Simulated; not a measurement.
# Slab bands of 1 layer of Bi on Ag(111)

Wanted: the bands of 1 layer of Bi on Ag(111), and its levels against the vacuum.

Main program and level: unnamed code; plane-wave DFT, PBE, built-in PAW, in the first sound run; inputs show where later runs differ.

## (1) The structure

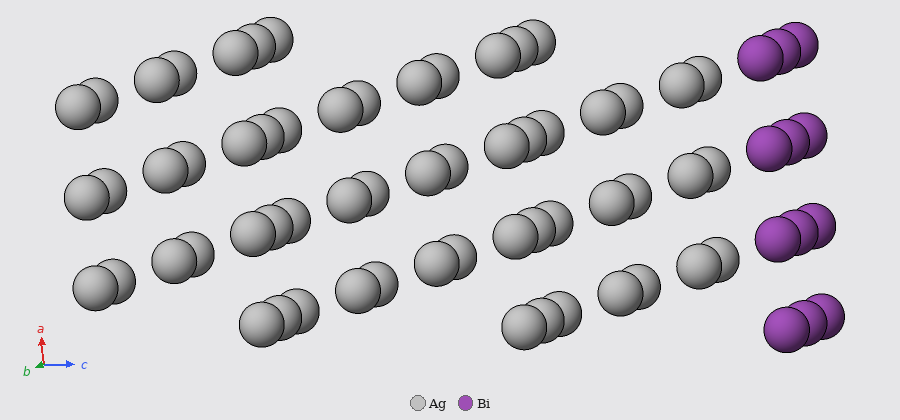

The cell as given, from the side, with the c axis across the page (silver light grey, bismuth purple). 3×2×1 cells are drawn. Some periodic images of atoms are drawn too.

The cell holds 9 atoms: 8 Ag and 1 Bi. Its edges and angles: a = 2.892 Å, b = 2.892 Å, c = 36.891 Å, α = 90.0°, β = 90.0°, γ = 60.0°. Vacuum lies along c.

Coordinates:

```cif
data_structure
_symmetry_space_group_name_H-M 'P 1'
_symmetry_Int_Tables_number 1
_cell_length_a 2.8921
_cell_length_b 2.8921
_cell_length_c 36.8909
_cell_angle_alpha 90.000
_cell_angle_beta 90.000
_cell_angle_gamma 60.000
_cell_volume 267.22
loop_
_atom_site_label
_atom_site_type_symbol
_atom_site_fract_x
_atom_site_fract_y
_atom_site_fract_z
_atom_site_occupancy
Ag1 Ag 0.33333 0.33333 0.24396 1
Ag2 Ag 0.66667 0.66667 0.30797 1
Ag3 Ag 0.00000 0.00000 0.37198 1
Ag4 Ag 0.33333 0.33333 0.43599 1
Ag5 Ag 0.66667 0.66667 0.50000 1
Ag6 Ag 0.00000 0.00000 0.56401 1
Ag7 Ag 0.33333 0.33333 0.62802 1
Ag8 Ag 0.66667 0.66667 0.69203 1
Bi9 Bi 0.00000 0.00000 0.75604 1
```

## (2) Relaxing the slab

The structure is relaxed first, because levels and dipoles at a surface follow the positions of the outer atoms.

input.yaml

```yaml
crystal:
  lattice:
    - [2.8920667351, 0.0, 0.0]
    - [1.4460333675, 2.504603262, 0.0]
    - [0.0, 0.0, 36.8909008079]
  atoms:
    - { symbol: Ag, position: [0.3333333333, 0.3333333333, 0.2439625979] }
    - { symbol: Ag, position: [0.6666666667, 0.6666666667, 0.3079719484] }
    - { symbol: Ag, position: [0.0, 0.0, 0.371981299] }
    - { symbol: Ag, position: [0.3333333333, 0.3333333333, 0.4359906495] }
    - { symbol: Ag, position: [0.6666666667, 0.6666666667, 0.5] }
    - { symbol: Ag, position: [0.0, 0.0, 0.5640093505] }
    - { symbol: Ag, position: [0.3333333333, 0.3333333333, 0.628018701] }
    - { symbol: Ag, position: [0.6666666667, 0.6666666667, 0.6920280516] }
    - { symbol: Bi, position: [0.0, 0.0, 0.7560374021] }
kpoints:
  mp_grid: { grid: [18, 18, 1] }
hamiltonian:
  xc: pbe
scf:
  occupations: { method: fermi_dirac, width: 0.1 }
  convergence: { dr2_threshold: 1.0e-08 }
efield:
  axis: 3
  dipole_correction: true
  ramp_position: 0.97
  ramp_width: 0.06
relax:
  f_tol: 0.01
  max_steps: 60
  constraints: [{ sites: [2, 3, 4, 5] }]
output:
  write_potential: true
  write_density: true
  volumetric_format: npy
```

Launch:

```console
$ dft run input.yaml --threads 4 --pin off --max-ram 12288MiB --backend cpu --events-out ev --progress --plain --runs-dir out
```

Numbers of over 12 decimals in the logs are rounded to 6 here.

Log:

```text
Engine: dft, aarch64-unknown-linux-gnu
Pseudopotentials: kind: paw
Pseudopotential: Ag, paw, valence charge 19, recommended cutoff 420 eV (normal), Ag.paw
Pseudopotential: Bi, paw, valence charge 15, recommended cutoff 420 eV (normal), Bi.paw
Functional definition: PBE
  parameter kappa = 0.804
  parameter beta = 0.066725
  exchange = pbe_x(kappa = kappa, mu = beta*pi^2/3)
  correlation = pbe_c(beta = beta)
Crystal: 9 atoms, lattice volume = 267.218 Å³
Basis set: ecut = 420 eV, 5211 PW (Γ), exchange–correlation on 40×40×500 points (8 copies of the dense FFT grid, shifted against one another)
Bands: 101, of which v1, the nominal top of the filled ones, is band 84 counted from 1 (83 counted from 0)
Symmetry: 6 space group operations
Space group: P3m1 (ITA 156), of the structure as read, at distance tolerance 6.4e-5 Å
k-points: 37 of 324 (time reversal used)
Non-local potential: Ag, projectors of the file, l = 0: 3, l = 1: 2, l = 2: 2, l = 3: 1
Non-local potential: Bi, projectors of the file, l = 0: 2, l = 1: 2, l = 2: 2, l = 3: 2
PAW form: soft (Blöchl's): semilocal exchange-correlation on the pseudo side does not see the compensation charge
PAW one-centre angular grid: Ag, 590 points (default); XC on 64 Gauss nodes
PAW one-centre angular grid: Bi, 590 points (default); XC on 64 Gauss nodes
Initial density: superposition of atomic densities (neutral atoms: chi_scale 0, normalization atom), corrected by the library's trained network
Initial wavefunctions: pseudopotential atomic-orbital guess
Functional: x = pbe(κ = 0.804, μ = 0.219515), c = pbe(β = 0.066725)
SCF iter   1: F=—  HF=-73118.824497 eV  |F-HF|=—  |Δ(HF+E_count)|=         —  Δρ=3.01e-3  dr2=2.70e0  ethr=1.77e-3  p=0.011 e·Å  D=7.56e-3 V/Å  ΔV_dip=-0.28 eV  dr2_dipole=2.50e0  V_vac-E_F(+/−)=3.98/4.27 eV  ⟨swp⟩=6.5  Hψ=14731  notcnv=0  defer=144
efield: sawtooth ramp at fractional position 0.9700 (set: `efield.ramp_position`, or a place that a band, a saddle search or an elastic batch's reference lends), width 0.0600; the density the first Hamiltonian is built on has a dipole p = 0.011 e·Å; the dipole correction subtracts the counter field D = 7.56e-3 V/Å, which shifts the + side's vacuum level by -0.28 eV against the − side's; the planar-averaged density in the ramp window peaks in size at 5.5e-5 e/Å³
preconditioner: auto → LDOS  [metal: Δε(μ)=0.030 eV  Ē_g=11.770 eV  σ=0.100 eV  W_gap=0.07  n_scr=46 (ndim 8)  ℏωp=23.1 eV  f_vac=0.399  D(μ)=2.69/eV (n_scr^D=14)  β→1.0]
SCF iter   2: F=—  HF=-73118.791688 eV  |F-HF|=—  |Δ(HF+E_count)|=   3.28e-2  Δρ=1.23e-3  dr2=3.23e-2  ethr=1.62e-3  p=0.045 e·Å  D=3.02e-2 V/Å  ΔV_dip=-1.11 eV  dr2_dipole=1.97e-2  V_vac-E_F(+/−)=3.34/4.45 eV  ⟨swp⟩=1.6  Hψ=4435  notcnv=0  defer=225
SCF iter   3: F=—  HF=-73118.791183 eV  |F-HF|=—  |Δ(HF+E_count)|=   5.06e-4  Δρ=6.59e-4  dr2=2.77e-3  ethr=1.93e-5  p=0.044 e·Å  D=3.00e-2 V/Å  ΔV_dip=-1.11 eV  dr2_dipole=8.67e-4  V_vac-E_F(+/−)=3.34/4.44 eV  ⟨swp⟩=2.1  Hψ=5306  notcnv=0  defer=249
SCF iter   4: F=—  HF=-73118.790859 eV  |F-HF|=—  |Δ(HF+E_count)|=   3.24e-4  Δρ=3.05e-4  dr2=3.34e-4  ethr=1.66e-6  p=0.044 e·Å  D=3.00e-2 V/Å  ΔV_dip=-1.11 eV  dr2_dipole=1.94e-5  V_vac-E_F(+/−)=3.34/4.44 eV  ⟨swp⟩=2.1  Hψ=5477  notcnv=0  defer=249
SCF iter   5: F=—  HF=-73118.790776 eV  |F-HF|=—  |Δ(HF+E_count)|=   8.26e-5  Δρ=3.67e-5  dr2=4.71e-6  ethr=2.00e-7  p=0.044 e·Å  D=3.01e-2 V/Å  ΔV_dip=-1.11 eV  dr2_dipole=1.05e-7  V_vac-E_F(+/−)=3.33/4.44 eV  ⟨swp⟩=3.1  Hψ=6681  notcnv=0  defer=249
SCF iter   6: F=—  HF=-73118.790583 eV  |F-HF|=—  |Δ(HF+E_count)|=   1.93e-4  Δρ=1.77e-5  dr2=1.05e-6  ethr=2.82e-9  p=0.044 e·Å  D=3.01e-2 V/Å  ΔV_dip=-1.11 eV  dr2_dipole=9.30e-8  V_vac-E_F(+/−)=3.33/4.44 eV  ⟨swp⟩=2.6  Hψ=7138  notcnv=0  defer=245
SCF iter   7: F=—  HF=-73118.790583 eV  |F-HF|=—  |Δ(HF+E_count)|=   2.12e-7  Δρ=3.93e-6  dr2=8.52e-8  ethr=6.31e-10  p=0.044 e·Å  D=3.00e-2 V/Å  ΔV_dip=-1.11 eV  dr2_dipole=3.74e-9  V_vac-E_F(+/−)=3.33/4.44 eV  ⟨swp⟩=2.1  Hψ=5255  notcnv=0  defer=245
SCF iter   8: F=—  HF=-73118.790583 eV  |F-HF|=—  |Δ(HF+E_count)|=   4.64e-8  Δρ=1.84e-6  dr2=1.22e-8  ethr=5.99e-12  p=0.044 e·Å  D=3.00e-2 V/Å  ΔV_dip=-1.11 eV  dr2_dipole=1.32e-10  V_vac-E_F(+/−)=3.33/4.44 eV  ⟨swp⟩=10.5  Hψ=27284  notcnv=0
SCF iter   9: F=-73118.790583 eV  HF=-73118.790583 eV  |F-HF|=2.65e-9  |Δ(HF+E_count)|=   2.53e-9  Δρ=5.31e-7  dr2=1.02e-9  ethr=5.99e-12  p=0.044 e·Å  D=3.00e-2 V/Å  ΔV_dip=-1.11 eV  dr2_dipole=6.43e-11  V_vac-E_F(+/−)=3.33/4.44 eV  ⟨swp⟩=9.1  Hψ=23513  notcnv=0
SCF 1 converged in 9 iterations: F = -73118.790583 eV  dr2 = 1.02e-9
  greatest PAW one-centre occupation: 1.000 electrons in one spin orbital (limit 2), on the Ag atom at site 5 (counted from 0), in its partial waves of l = 0
relax step   1: F+E_penalty+E_count = -73118.79058344 eV  Δ(F+E_penalty+E_count) = +0.000e0 eV  max|allowed force component| = 1.475e0 eV/Å  Δτ_max = 0.0000 Å  (9 SCF iters, accepted)
Initial density: handed on by an earlier stage of this run
Initial wavefunctions: those handed on with the density
iter 1 solved again at ethr=8.38e-5 eV; its pass at ethr=3.10e-3 eV (dr2=1.40e-1 eV) is discarded
SCF iter   1: F=—  HF=-73119.001458 eV  |F-HF|=—  |Δ(HF+E_count)|=         —  Δρ=3.50e-3  dr2=1.52e-1  ethr=8.38e-5  p=0.044 e·Å  D=3.00e-2 V/Å  ΔV_dip=-1.11 eV  dr2_dipole=1.12e-1  V_vac-E_F(+/−)=3.36/4.47 eV  ⟨swp⟩=1.9  Hψ=15261  notcnv=0  defer=216
efield: sawtooth ramp at fractional position 0.9700 (set: `efield.ramp_position`, or a place that a band, a saddle search or an elastic batch's reference lends), width 0.0600; the density the first Hamiltonian is built on has a dipole p = 0.044 e·Å; the dipole correction subtracts the counter field D = 3.00e-2 V/Å, which shifts the + side's vacuum level by -1.11 eV against the − side's; the planar-averaged density in the ramp window peaks in size at 1.8e-6 e/Å³
preconditioner: auto → LDOS  [metal: Δε(μ)=0.037 eV  Ē_g=11.663 eV  σ=0.100 eV  W_gap=0.09  n_scr=46 (ndim 8)  ℏωp=23.1 eV  f_vac=0.393  D(μ)=2.97/eV (n_scr^D=16)  β→1.0]
SCF iter   2: F=—  HF=-73118.998189 eV  |F-HF|=—  |Δ(HF+E_count)|=   3.27e-3  Δρ=2.48e-3  dr2=1.99e-2  ethr=8.38e-5  p=0.039 e·Å  D=2.62e-2 V/Å  ΔV_dip=-0.96 eV  dr2_dipole=4.42e-3  V_vac-E_F(+/−)=3.48/4.44 eV  ⟨swp⟩=2.1  Hψ=6402  notcnv=0  defer=216
SCF iter   3: F=—  HF=-73118.996920 eV  |F-HF|=—  |Δ(HF+E_count)|=   1.27e-3  Δρ=1.96e-3  dr2=8.51e-3  ethr=1.19e-5  p=0.039 e·Å  D=2.61e-2 V/Å  ΔV_dip=-0.96 eV  dr2_dipole=5.31e-5  V_vac-E_F(+/−)=3.49/4.46 eV  ⟨swp⟩=2.1  Hψ=6890  notcnv=0  defer=220
[...]
SCF iter   9: F=-73119.050717 eV  HF=-73119.050717 eV  |F-HF|=3.09e-9  |Δ(HF+E_count)|=   1.22e-9  Δρ=8.87e-7  dr2=2.14e-9  ethr=5.99e-12  p=0.037 e·Å  D=2.52e-2 V/Å  ΔV_dip=-0.93 eV  dr2_dipole=5.89e-10  V_vac-E_F(+/−)=3.53/4.46 eV  ⟨swp⟩=9.9  Hψ=25310  notcnv=0
SCF 3 converged in 9 iterations: F = -73119.050717 eV  dr2 = 2.14e-9
  greatest PAW one-centre occupation: 1.000 electrons in one spin orbital (limit 2), on the Ag atom at site 4 (counted from 0), in its partial waves of l = 0
relax step   3: F+E_penalty+E_count = -73119.05071700 eV  Δ(F+E_penalty+E_count) = -5.636e-2 eV  max|allowed force component| = 1.277e-1 eV/Å  Δτ_max = 0.1969 Å  (9 SCF iters, accepted)
[...]
relax step   4: F+E_penalty+E_count = -73119.06333328 eV  Δ(F+E_penalty+E_count) = -1.262e-2 eV  max|allowed force component| = 2.736e-2 eV/Å  Δτ_max = 0.1537 Å  (8 SCF iters, accepted)
SCF iter   1: F=—  HF=-73119.063894 eV  |F-HF|=—  |Δ(HF+E_count)|=         —  Δρ=3.37e-4  dr2=9.84e-4  ethr=5.12e-6  p=0.036 e·Å  D=2.45e-2 V/Å  ΔV_dip=-0.90 eV  dr2_dipole=7.54e-4  V_vac-E_F(+/−)=3.57/4.48 eV  ⟨swp⟩=4.8  Hψ=9921  notcnv=0  defer=262
efield: sawtooth ramp at fractional position 0.9700 (set: `efield.ramp_position`, or a place that a band, a saddle search or an elastic batch's reference lends), width 0.0600; the density the first Hamiltonian is built on has a dipole p = 0.036 e·Å; the dipole correction subtracts the counter field D = 2.45e-2 V/Å, which shifts the + side's vacuum level by -0.90 eV against the − side's; the planar-averaged density in the ramp window peaks in size at 4.0e-6 e/Å³
preconditioner: auto → LDOS  [metal: Δε(μ)=0.030 eV  Ē_g=11.592 eV  σ=0.100 eV  W_gap=0.07  n_scr=46 (ndim 8)  ℏωp=23.1 eV  f_vac=0.380  D(μ)=2.98/eV (n_scr^D=16)  β→1.0]
SCF iter   2: F=—  HF=-73119.063840 eV  |F-HF|=—  |Δ(HF+E_count)|=   5.40e-5  Δρ=2.45e-4  dr2=8.91e-4  ethr=5.89e-7  p=0.036 e·Å  D=2.42e-2 V/Å  ΔV_dip=-0.89 eV  dr2_dipole=5.84e-4  V_vac-E_F(+/−)=3.58/4.47 eV  ⟨swp⟩=2.2  Hψ=7108  notcnv=0  defer=262
SCF iter   3: F=—  HF=-73119.063786 eV  |F-HF|=—  |Δ(HF+E_count)|=   5.42e-5  Δρ=7.86e-5  dr2=1.12e-4  ethr=5.33e-7  p=0.036 e·Å  D=2.42e-2 V/Å  ΔV_dip=-0.89 eV  dr2_dipole=9.88e-5  V_vac-E_F(+/−)=3.58/4.47 eV  ⟨swp⟩=2.0  Hψ=5561  notcnv=0  defer=262
SCF iter   4: F=—  HF=-73119.063785 eV  |F-HF|=—  |Δ(HF+E_count)|=   1.08e-6  Δρ=6.87e-5  dr2=1.53e-5  ethr=6.69e-8  p=0.036 e·Å  D=2.41e-2 V/Å  ΔV_dip=-0.89 eV  dr2_dipole=4.51e-6  V_vac-E_F(+/−)=3.58/4.47 eV  ⟨swp⟩=2.0  Hψ=6226  notcnv=0  defer=262
SCF iter   5: F=—  HF=-73119.063759 eV  |F-HF|=—  |Δ(HF+E_count)|=   2.58e-5  Δρ=1.31e-5  dr2=1.67e-6  ethr=9.16e-9  p=0.036 e·Å  D=2.41e-2 V/Å  ΔV_dip=-0.89 eV  dr2_dipole=1.17e-6  V_vac-E_F(+/−)=3.58/4.47 eV  ⟨swp⟩=2.0  Hψ=6247  notcnv=0  defer=262
SCF iter   6: F=—  HF=-73119.063661 eV  |F-HF|=—  |Δ(HF+E_count)|=   9.73e-5  Δρ=4.78e-6  dr2=1.96e-7  ethr=1.00e-9  p=0.036 e·Å  D=2.41e-2 V/Å  ΔV_dip=-0.89 eV  dr2_dipole=1.27e-7  V_vac-E_F(+/−)=3.58/4.47 eV  ⟨swp⟩=2.0  Hψ=4996  notcnv=0  defer=262
SCF iter   7: F=—  HF=-73119.063661 eV  |F-HF|=—  |Δ(HF+E_count)|=   6.07e-9  Δρ=1.05e-6  dr2=1.07e-8  ethr=1.18e-10  p=0.036 e·Å  D=2.41e-2 V/Å  ΔV_dip=-0.89 eV  dr2_dipole=5.48e-9  V_vac-E_F(+/−)=3.58/4.47 eV  ⟨swp⟩=2.0  Hψ=5955  notcnv=0  defer=262
SCF iter   8: F=-73119.063661 eV  HF=-73119.063661 eV  |F-HF|=2.21e-9  |Δ(HF+E_count)|=   7.90e-9  Δρ=5.77e-7  dr2=1.65e-9  ethr=5.99e-12  p=0.036 e·Å  D=2.41e-2 V/Å  ΔV_dip=-0.89 eV  dr2_dipole=9.21e-10  V_vac-E_F(+/−)=3.58/4.47 eV  ⟨swp⟩=9.2  Hψ=23694  notcnv=0
SCF 5 converged in 8 iterations: F = -73119.063661 eV  dr2 = 1.65e-9
relax step   5: F+E_penalty+E_count = -73119.06366148 eV  Δ(F+E_penalty+E_count) = -3.282e-4 eV  max|allowed force component| = 2.439e-3 eV/Å  Δτ_max = 0.0294 Å  (8 SCF iters, accepted)
NSCF: frozen V_eff on 37 k-points
the band table was solved once a step of the walk had ended and its energy, with any forces and stress, was formed, with the checks that follow a solve (18776 applications of the Hamiltonian). They found nothing against the state; the energy, forces and stress were not computed again (output.eigenvalues in the input reference)
WARN: The output density's exchange-correlation potential varies sharply where the density is thin. Do not read a vacuum level from v_tot or v_xc, or from such a field of the output density. On a cell that repeats whose density bears no net charge and no dipole along the vacuum's axis use v_es (v_loc + v_h of the components); under efield.dipole_correction with no amplitude use v_es + v_field, which holds any externa [...]
SCF converged after 8 iterations
Free energy (F): -73119.063661 eV
Harris-Foulkes:  -73119.063661 eV  (|F-HF|=2.21e-9)
Internal energy: -73118.966915 eV  (E = F + TS)
E sigma→0 (E₀):  -73119.015288 eV
Entropy (-TS):   -0.096746 eV (-10.750 meV/atom)
Fermi energy:    8.759258 eV
Dipole field:    D = 0.024085 V/Å  (p = 0.035568 e·Å, saw-weighted, corrected)
Work function:   Φ+ = 3.5836 eV   Φ− = 4.4721 eV
Levels:          The Fermi level and band energies are counted from a zero that moves with the ramp; work functions are not
--- Per-component energies (eV) ---
  E_band       = -3311.044064
  E_kinetic    = 4528.059579
  E_local      = -405833.972849  (includes V_loc(G=0)·N_el)
  E_nonlocal   = 1200.523634
  E_hartree    = 201199.216871
  E_xc         = -1633.113674
  E_vxc        = -2027.244470  (∫ρ·V_xc dr)
  E_paw        = -41879.107230  (= ΣΔE_a)
  E_vpaw       = -3577.553597  (= ΣTr[D̂ρ^β])
  E_aug_tail   = 0.002187  (compensation charges beyond the density's cutoff)
  E_efield     = 0.000428  (sawtooth field / dipole correction)
  E_vefield    = 0.693894  (∫n·V_field dr)
  E_ewald      = 169299.424138
  E_smearing   = -0.096746  (= −TS)
  E_closure    = -0.000000  (closes the sum)
  Σ components = -73119.063661   (vs F -73119.063661, Δ=0.00e0)
--- Forces (eV/Å), atoms counted from 1 ---
  atom   1  Ag     0.00000000     0.00000000    -0.00035957
  atom   2  Ag    -0.00000000     0.00000000     0.00045865
  atom   3  Ag    -0.00000000     0.00000000    -0.17398575
  atom   4  Ag    -0.00000000     0.00000000    -0.01194826
  atom   5  Ag     0.00000000    -0.00000000     0.01057403
  atom   6  Ag     0.00000000    -0.00000000     0.17496844
  atom   7  Ag     0.00000000     0.00000000    -0.00041569
  atom   8  Ag     0.00000000    -0.00000000     0.00243874
  atom   9  Bi     0.00000000    -0.00000000    -0.00172547
  max |Σ_I F_I| component: 5.13e-6 eV/Å
--- Band table (eV; the first three rows and the last of 37) ---
  k-point 0: bands = [... 80 lower, 5.6455, 5.6455, 5.7617, 5.7617, 5.9862, 7.2106, 8.5621, 9.6008, ... 13 higher]
  k-point 1: bands = [... 80 lower, 5.5512, 5.6479, 5.6655, 5.7654, 6.3266, 7.4440, 8.7395, 9.7093, ... 13 higher]
  k-point 2: bands = [... 80 lower, 5.5234, 5.6540, 5.7755, 6.0199, 6.8306, 7.9360, 9.1991, 10.0354, ... 13 higher]
  k-point 36: bands = [... 80 lower, 10.1511, 11.9863, 11.9929, 12.0310, 12.1979, 12.2144, 12.4560, 12.5140, ... 13 higher]
--- Relaxed structure (5 steps of the walk, 5 accepted, 0 SCFs on fresh bases) ---
  F+E_penalty+E_count = -73119.06366148 eV   max|allowed force component| = 2.439e-3 eV/Å
  atoms:
    - { symbol: Ag, position: [0.333333, 0.333333, 0.241189] }
    - { symbol: Ag, position: [0.666667, 0.666667, 0.306694] }
    - { symbol: Ag, position: [0.0, 0.0, 0.371981] }
    - { symbol: Ag, position: [0.333333, 0.333333, 0.435991] }
    - { symbol: Ag, position: [0.666667, 0.666667, 0.500000] }
    - { symbol: Ag, position: [0.0, 0.0, 0.564009] }
    - { symbol: Ag, position: [0.333333, 0.333333, 0.629635] }
    - { symbol: Ag, position: [0.666667, 0.666667, 0.695011] }
    - { symbol: Bi, position: [1.8960620189655572e-17, -2.3207974265201443e-17, 0.771621] }
```

It took 2.5 min on 4 threads of Arm Neoverse V1, shared host; peak memory 1.2 GiB.

The steps of the relaxation:

```csv
step,energy less that of the first step (eV),largest force component (eV/Å)
1,0.0000,1.4749
2,-0.2038,0.2809
3,-0.2601,0.1277
4,-0.2728,0.0274
5,-0.2731,0.0024
```

The run keeps the 6 symmetry operations that it works with, so distortions that break them were not tested.

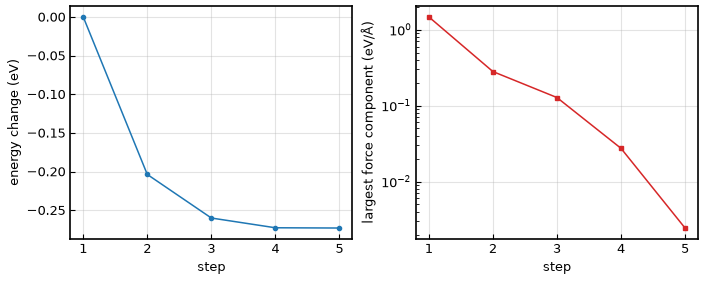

Energy and largest force along the relaxation.

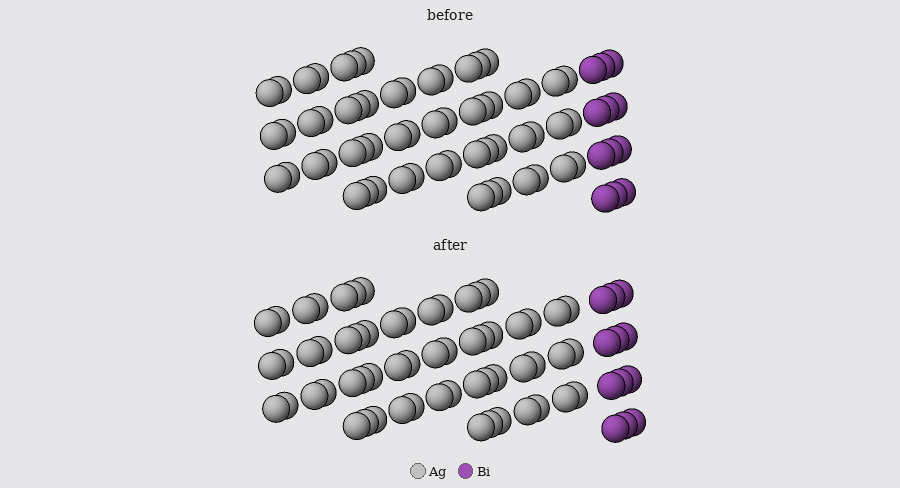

The structure before and after the relaxation, drawn at the same scale.

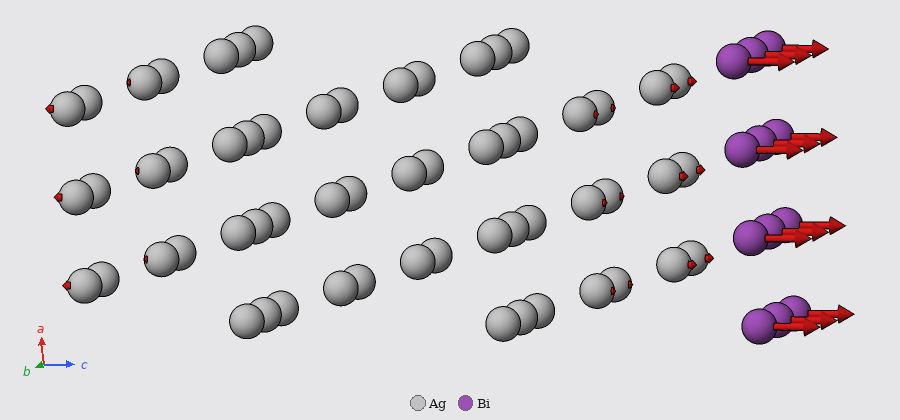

Displacements in the relaxation, exaggerated; the longest in the cell stands for 0.57 Å. 3×2×1 cells are drawn. Some periodic images of atoms are drawn too.

The atoms that moved most (Å):

```csv
atom,dx,dy,dz,length
Bi9,0.000,0.000,0.575,0.575
Ag8,0.000,0.000,0.110,0.110
Ag1,0.000,0.000,-0.102,0.102
Ag7,0.000,0.000,0.060,0.060
Ag2,0.000,0.000,-0.047,0.047
```

Final coordinates:

```cif
data_structure
_symmetry_space_group_name_H-M 'P 1'
_symmetry_Int_Tables_number 1
_cell_length_a 2.8921
_cell_length_b 2.8921
_cell_length_c 36.8909
_cell_angle_alpha 90.000
_cell_angle_beta 90.000
_cell_angle_gamma 60.000
_cell_volume 267.22
loop_
_atom_site_label
_atom_site_type_symbol
_atom_site_fract_x
_atom_site_fract_y
_atom_site_fract_z
_atom_site_occupancy
Ag1 Ag 0.33333 0.33333 0.24119 1
Ag2 Ag 0.66667 0.66667 0.30669 1
Ag3 Ag 0.00000 0.00000 0.37198 1
Ag4 Ag 0.33333 0.33333 0.43599 1
Ag5 Ag 0.66667 0.66667 0.50000 1
Ag6 Ag 0.00000 0.00000 0.56401 1
Ag7 Ag 0.33333 0.33333 0.62964 1
Ag8 Ag 0.66667 0.66667 0.69501 1
Bi9 Bi 0.00000 0.00000 0.77162 1
```

This step gave:

- energy at zero smearing: -73119.0153 eV
- work function, upper face: 3.584 eV
- work function, lower face: 4.472 eV
- dipole along the normal: 0.03557 e·Å
- step between the vacuum levels: -0.8885 eV

The relaxation took 5 steps and lowered the energy by 0.27 eV; the largest force on the free atoms ends at 0.0024 eV/Å.

The work function of the upper face is 3.58 eV.

[end of part 1 of 3]

[Logs are printed without paths, hosts, clocks, repeated set-up lines and the standing remarks that a program may print on its own settings, such as how far it seeks lower states.]

[Hosts, paths, dates, database ids (printed as entryN), source tags and the programs' standing remarks are cut or masked in the printed files.]

[Maps of the electrostatic potential energy from the program leave out the sawtooth potential of an applied field or a dipole correction, so their vacuum need not be flat; planar profiles and work functions include it.]
